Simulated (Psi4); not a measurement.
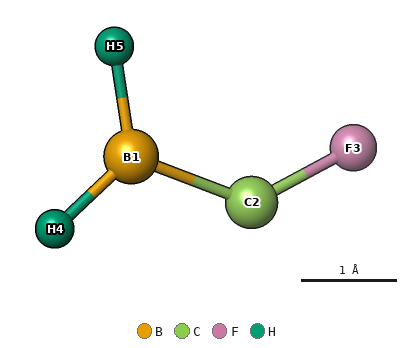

Fig. 1: The structure (ball-and-stick view, seen at a tilt; atoms are numbered from 1 in the order of the input). Bond lengths as drawn: B–C 1.47 Å, B–H 1.17 to 1.18 Å and C–F 1.31 Å.

**Property calculation, with input and output: CH2BF**

System: CH2BF, multiplicity 3, SMILES B[C]F.
Method: TPSS/def2-TZVPP, UKS (Psi4 1.11).

The geometry comes from this level: GFN2-xTB.

**Input file (calc.in)**
```
memory 1600 MB

molecule mol {
  0 3
  B     -0.505570    -0.250120    -0.120900
  C      0.899880     0.179790    -0.245440
  F      1.716060     0.896670     0.490070
  H     -0.994750    -0.904870    -0.953460
  H     -1.115610     0.078530     0.829720
  symmetry c1
}

set globals {
  basis                def2-TZVPP
  reference            uks
  puream               true
  scf_type             pk
  dft_radial_points    99
  dft_spherical_points 590
  maxiter              150
}

energy_value, wavefunction = energy('tpss', return_wfn=True)
oeprop(wavefunction, 'DIPOLE', 'QUADRUPOLE', 'MULLIKEN_CHARGES', 'LOWDIN_CHARGES', title='TPSS')
```

Machine: 1 thread of Intel Xeon (Granite Rapids), 16 GiB of memory available, shared host.

Launch command:
```bash
psi4 calc.in calc.out -n 1
```

**Log**
```
Psi4 1.11 release

   => Loading Basis Set <=

    Name: DEF2-TZVPP
    Role: ORBITAL
    Keyword: BASIS

         ---------------------------------------------------------
                                   SCF
                              UKS Reference
                        1 Threads,   1525 MiB Core
         ---------------------------------------------------------

  ==> Geometry <==

    Molecular point group: c1
    Full point group: C1

    Geometry (in Angstrom), charge = 0, multiplicity = 3:

       Center              X                  Y                   Z               Mass
    ------------   -----------------  -----------------  -----------------  -----------------
         B           -1.316687387031    -0.604620998356    -0.232421117607    11.009305360000
         C            0.088762612969    -0.174710998356    -0.356961117607    12.000000000000
         F            0.904942612969     0.542169001644     0.378548882393    18.998403162730
         H           -1.805867387031    -1.259370998356    -1.064981117607     1.007825032230
         H           -1.926727387031    -0.275970998356     0.718198882393     1.007825032230

  Running in c1 symmetry.

  Rotational constants: A =      3.73837  B =      0.30419  C =      0.28130 [cm^-1]
  Rotational constants: A = 112073.49489  B =   9119.46521  C =   8433.24974 [MHz]
  Nuclear repulsion =   52.288590755572180

  Charge       = 0
  Multiplicity = 3
  Electrons    = 22
  Nalpha       = 12
  Nbeta        = 10

  ==> Algorithm <==

  SCF Algorithm Type is PK.
  DIIS enabled.
  MOM disabled.
  Fractional occupation disabled.
  Guess Type is SAD.
  Energy threshold   = 1.00e-06
  Density threshold  = 1.00e-06
  Integral threshold = 1.00e-12

  ==> Primary Basis <==

  Basis Set: DEF2-TZVPP
    Blend: DEF2-TZVPP
    Number of shells: 45
    Number of basis functions: 121
    Number of Cartesian functions: 138
    Spherical Harmonics?: true
    Max angular momentum: 3

  ==> DFT Potential <==

   => LibXC <=

    Version 7.1.2

   => Composite Functional: TPSS <=

    TPSS Meta-GGA XC Functional

    Deriv               =              1
    GGA                 =           TRUE
    Meta                =           TRUE

    Exchange Hybrid     =          FALSE
    MP2 Hybrid          =          FALSE

   => Exchange Functionals <=

    1.0000   XC_MGGA_X_TPSS

   => Correlation Functionals <=

    1.0000   XC_MGGA_C_TPSS

   => LibXC Density Thresholds  <==

    XC_MGGA_C_TPSS:  1.00E-15
    XC_MGGA_X_TPSS:  1.00E-15

   => Molecular Quadrature <=

    Radial Scheme          =       TREUTLER
    Pruning Scheme         =           NONE
    Nuclear Scheme         =       TREUTLER

    Blocking Scheme        =         OCTREE
    BS radius alpha        =              1
    Pruning alpha          =              1
    Radial Points          =             99
    Spherical Points       =            590
    Total Points           =         282184
    Total Blocks           =           2103
    Max Points             =            256
    Max Functions          =            119
    Weights Tolerance      =       1.00E-15

  ==> Integral Setup <==

  Using in-core PK algorithm.
   Calculation information:
      Number of atoms:                   5
      Number of AO shells:              45
      Number of primitives:             76
      Number of atomic orbitals:       138
      Number of basis functions:       121

      Integral cutoff                 1.00e-12
      Number of threads:                 1

  Performing in-core PK
  Using 54486542 doubles for integral storage.
  We computed 496462 shell quartets total.
  Whereas there are 536130 unique shell quartets.

  ==> DiskJK: Disk-Based J/K Matrices <==

    J tasked:                  Yes
    K tasked:                   No
    wK tasked:                  No
    Memory [MiB]:             1029
    Schwarz Cutoff:          1E-12

  Cached 5.6% of DFT collocation blocks in 0.106 [GiB].

  Minimum eigenvalue in the overlap matrix is 6.0298892589E-04.
  Reciprocal condition number of the overlap matrix is 9.3628699505E-05.
    Using symmetric orthogonalization.

  ==> Pre-Iterations <==

  SCF Guess: Superposition of Atomic Densities via on-the-fly atomic UHF (no occupation information).

   -------------------------
    Irrep   Nso     Nmo
   -------------------------
     A        121     121
   -------------------------
    Total     121     121
   -------------------------

  ==> Iterations <==

                        Total Energy        Delta E     RMS |[F,P]|

   @UKS iter SAD:  -163.39960430145936   -1.63400e+02   0.00000e+00
   @UKS iter   1:  -163.73168192157758   -3.32078e-01   4.91181e-03 ADIIS/DIIS
   @UKS iter   2:  -163.57426385327889    1.57418e-01   7.19223e-03 ADIIS/DIIS
   @UKS iter   3:  -163.93970859565223   -3.65445e-01   1.65257e-03 ADIIS/DIIS
   @UKS iter   4:  -163.95035062699466   -1.06420e-02   6.14983e-04 ADIIS/DIIS
   @UKS iter   5:  -163.95207599102912   -1.72536e-03   1.83011e-04 ADIIS/DIIS
   @UKS iter   6:  -163.95231188048271   -2.35889e-04   5.75678e-05 DIIS
   @UKS iter   7:  -163.95234504952751   -3.31690e-05   1.72469e-05 DIIS
   @UKS iter   8:  -163.95234763617916   -2.58665e-06   3.32368e-06 DIIS
   @UKS iter   9:  -163.95234771674424   -8.05651e-08   6.23745e-07 DIIS
  Energy and wave function converged.

  ==> Post-Iterations <==

   Electrons on quadrature grid:
      Nalpha   =   12.0000000479 ; deviation = 4.791e-08
      Nbeta    =   10.0000000410 ; deviation = 4.103e-08
      Ntotal   =   22.0000000889 ; deviation = 8.894e-08

   @Spin Contamination Metric:   5.744384439E-03
   @S^2 Expected:                2.000000000E+00
   @S^2 Observed:                2.005744384E+00
   @S   Expected:                1.000000000E+00
   @S   Observed:                1.000000000E+00

    Orbital Energies [Eh]
    ---------------------

    Alpha Occupied:

       1A    -24.487006     2A    -10.110462     3A     -6.598680
       4A     -1.214447     5A     -0.657330     6A     -0.534245
       7A     -0.470656     8A     -0.466053     9A     -0.398048
      10A     -0.337541    11A     -0.244338    12A     -0.223823

    Alpha Virtual:

      13A     -0.045933    14A      0.030085    15A      0.069046
      16A      0.075929    17A      0.087571    18A      0.125328
      19A      0.127160    20A      0.184908    21A      0.237196
      22A      0.237828    23A      0.277674    24A      0.326790
      25A      0.328395    26A      0.342727    27A      0.402151
      28A      0.451673    29A      0.469963    30A      0.480470
      31A      0.557111    32A      0.573358    33A      0.611225
      34A      0.646071    35A      0.677537    36A      0.714452
      37A      0.718811    38A      0.739586    39A      0.825689
      40A      0.866769    41A      0.897355    42A      0.921963
      43A      0.934568    44A      0.976951    45A      1.062320
      46A      1.072700    47A      1.159760    48A      1.222734
      49A      1.303305    50A      1.374499    51A      1.397810
      52A      1.401844    53A      1.615098    54A      1.679109
      55A      1.703404    56A      1.736361    57A      1.805382
      58A      1.875668    59A      1.876872    60A      1.901989
      61A      1.975909    62A      1.986738    63A      1.996943
      64A      2.096687    65A      2.162550    66A      2.184920
      67A      2.206415    68A      2.253261    69A      2.269119
      70A      2.370502    71A      2.486147    72A      2.515658
      73A      2.760120    74A      2.785637    75A      2.908290
      76A      2.921645    77A      2.998142    78A      3.000765
      79A      3.074064    80A      3.153120    81A      3.217842
      82A      3.313295    83A      3.382044    84A      3.419246
      85A      3.430338    86A      3.490842    87A      3.610752
      88A      3.710749    89A      3.733999    90A      3.806250
      91A      3.810082    92A      3.871180    93A      3.983251
      94A      4.003993    95A      4.078152    96A      4.155862
      97A      4.222431    98A      4.340987    99A      4.523891
     100A      4.603571   101A      4.652466   102A      4.820848
     103A      4.841938   104A      5.021178   105A      5.188698
     106A      5.484712   107A      6.795095   108A      6.795332
     109A      6.913034   110A      6.913249   111A      7.209797
     112A      7.320654   113A      7.365986   114A      8.184479
     115A      8.187990   116A      8.657042   117A      8.708307
     118A      8.858286   119A     15.572419   120A     22.215787
     121A     56.953334

    Beta Occupied:

       1A    -24.479322     2A    -10.086129     3A     -6.593912
       4A     -1.200750     5A     -0.614119     6A     -0.515006
       7A     -0.443443     8A     -0.437447     9A     -0.376431
      10A     -0.327920

    Beta Virtual:

      11A     -0.162844    12A     -0.111692    13A      0.012788
      14A      0.046422    15A      0.080249    16A      0.092216
      17A      0.097850    18A      0.141102    19A      0.149675
      20A      0.210854    21A      0.260968    22A      0.271259
      23A      0.294631    24A      0.345697    25A      0.351069
      26A      0.377665    27A      0.424602    28A      0.466673
      29A      0.501967    30A      0.504621    31A      0.574197
      32A      0.590055    33A      0.629160    34A      0.659185
      35A      0.692476    36A      0.738762    37A      0.747142
      38A      0.758424    39A      0.856446    40A      0.897332
      41A      0.932860    42A      0.940287    43A      0.973245
      44A      0.992525    45A      1.088124    46A      1.091266
      47A      1.200543    48A      1.268011    49A      1.316888
      50A      1.403266    51A      1.429870    52A      1.483296
      53A      1.653457    54A      1.720852    55A      1.747700
      56A      1.781765    57A      1.835420    58A      1.900011
      59A      1.906016    60A      1.940523    61A      2.013056
      62A      2.018856    63A      2.031575    64A      2.140270
      65A      2.198793    66A      2.224505    67A      2.245201
      68A      2.290834    69A      2.301309    70A      2.399912
      71A      2.529626    72A      2.560975    73A      2.823169
      74A      2.842533    75A      2.958495    76A      2.964783
      77A      3.074065    78A      3.096950    79A      3.175258
      80A      3.232000    81A      3.262534    82A      3.376549
      83A      3.412173    84A      3.469087    85A      3.512410
      86A      3.556706    87A      3.629080    88A      3.733433
      89A      3.762479    90A      3.862786    91A      3.873064
      92A      3.900547    93A      4.022472    94A      4.032958
      95A      4.093661    96A      4.200587    97A      4.248212
      98A      4.393409    99A      4.565750   100A      4.654700
     101A      4.696951   102A      4.881580   103A      4.894450
     104A      5.069129   105A      5.242834   106A      5.554834
     107A      6.812649   108A      6.812890   109A      6.930909
     110A      6.931256   111A      7.232872   112A      7.345120
     113A      7.393164   114A      8.210538   115A      8.213971
     116A      8.678727   117A      8.730817   118A      8.876984
     119A     15.590954   120A     22.254258   121A     56.962742

    Final Occupation by Irrep:
              A
    DOCC [    10 ]
    SOCC [     2 ]
    NA   [    12 ]
    NB   [    10 ]

  @UKS Final Energy:  -163.95234771674424

   => Energetics <=

    Nuclear Repulsion Energy =             52.2885907555721801
    One-Electron Energy =                -327.5081379048677945
    Two-Electron Energy =                 131.9329909014582825
    DFT Exchange-Correlation Energy =     -20.6657914689068889
    Empirical Dispersion Energy =           0.0000000000000000
    VV10 Nonlocal Energy =                  0.0000000000000000
    Total Energy =                       -163.9523477167442422

  UHF NO Occupations:
  HONO-2 :   10  A 1.9985322
  HONO-1 :   11  A 1.0000000
  HONO-0 :   12  A 1.0000000
  LUNO+0 :   13  A 0.0014678
  LUNO+1 :   14  A 0.0006205
  LUNO+2 :   15  A 0.0004179
  LUNO+3 :   16  A 0.0002353

Computation Completed

Properties will be evaluated at   0.000000,   0.000000,   0.000000 [a0]

Properties computed using the SCF density matrix

 Multipole Moments:

 ------------------------------------------------------------------------------------
     Multipole            Electronic (a.u.)      Nuclear  (a.u.)        Total (a.u.)
 ------------------------------------------------------------------------------------

 L = 1.  Multiply by 2.5417464519 to convert [e a0] to [Debye]
 Dipole X            :          3.1404045           -3.0972092            0.0431953
 Dipole Y            :          1.4076518           -1.3741937            0.0334581
 Dipole Z            :          0.4915774           -0.4605538            0.0310236
 Magnitude           :                                                    0.0628310

 ------------------------------------------------------------------------------------

	total time  =         40 seconds =       0.67 minutes

Properties will be evaluated at   0.000000,   0.000000,   0.000000 [a0]

Properties computed using the TPSS density matrix

 Multipole Moments:

 ------------------------------------------------------------------------------------
     Multipole            Electronic (a.u.)      Nuclear  (a.u.)        Total (a.u.)
 ------------------------------------------------------------------------------------

 L = 1.  Multiply by 2.5417464519 to convert [e a0] to [Debye]
 Dipole X            :          3.1404045           -3.0972092            0.0431953
 Dipole Y            :          1.4076518           -1.3741937            0.0334581
 Dipole Z            :          0.4915774           -0.4605538            0.0310236
 Magnitude           :                                                    0.0628310

 L = 2.  Multiply by 1.3450342976 to convert [e a0^2] to [Debye ang]
 Quadrupole XX       :        -96.3353081           82.3463510          -13.9889571
 Quadrupole XY       :        -40.0725463           39.6713226           -0.4012237
 Quadrupole XZ       :        -17.6038727           17.7215781            0.1177054
 Quadrupole YY       :        -35.6755288           22.5644041          -13.1111247
 Quadrupole YZ       :        -15.0221817           14.5233962           -0.4987855
 Quadrupole ZZ       :        -27.8108781           14.1925295          -13.6183486
 Traceless XX        :        -43.0614031           42.6452561           -0.4161470
 Traceless YY        :         17.5983762          -17.1366908            0.4616854
 Traceless ZZ        :         25.4630269          -25.5085654           -0.0455384

 ------------------------------------------------------------------------------------
  Mulliken Charges: (a.u.)
   Center  Symbol    Alpha    Beta     Spin     Total
       1     B     2.74343  2.34170  0.40174 -0.08513
       2     C     3.61772  2.20597  1.41175  0.17631
       3     F     4.61358  4.46748  0.14610 -0.08107
       4     H     0.49729  0.50387 -0.00658 -0.00117
       5     H     0.52797  0.48097  0.04699 -0.00894

   Total alpha = 12.00000, Total beta = 10.00000, Total charge = -0.00000

  Lowdin Charges: (a.u.)
   Center  Symbol    Alpha    Beta     Spin     Total
       1     B     2.84899  2.38980  0.45920 -0.23879
       2     C     3.65158  2.36202  1.28955 -0.01360
       3     F     4.46531  4.26895  0.19636  0.26574
       4     H     0.50853  0.49818  0.01036 -0.00671
       5     H     0.52559  0.48105  0.04453 -0.00664

  Total alpha = 12.00000, Total beta = 10.00000, Total charge = -0.00000

    Psi4 run time: 0:00:39.62
```

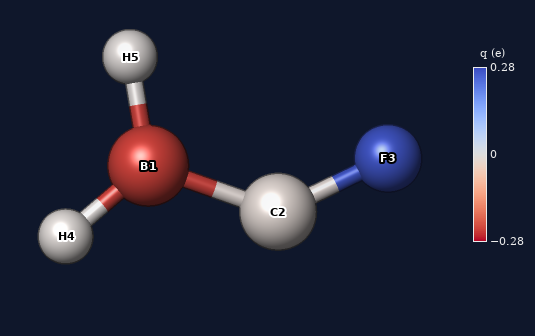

Fig. 2: Löwdin charges, as the colour of each atom (ball-and-stick view, seen on its broad side; atoms are numbered from 1 in the order of the input). By element: B −0.24, C −0.01, F +0.27 and H −0.01 e.

**Results in brief**

```json
{"quantity": "outcome", "value": "converged"}
{"quantity": "total energy", "value": "−163.952348 hartree"}
{"quantity": "basis functions", "value": "121"}
{"quantity": "⟨S²⟩", "value": "2.006"}
{"quantity": "dipole moment", "value": "0.16 D"}
{"quantity": "wall time", "value": "41 s"}
{"quantity": "peak memory", "value": "0.75 GiB"}
```
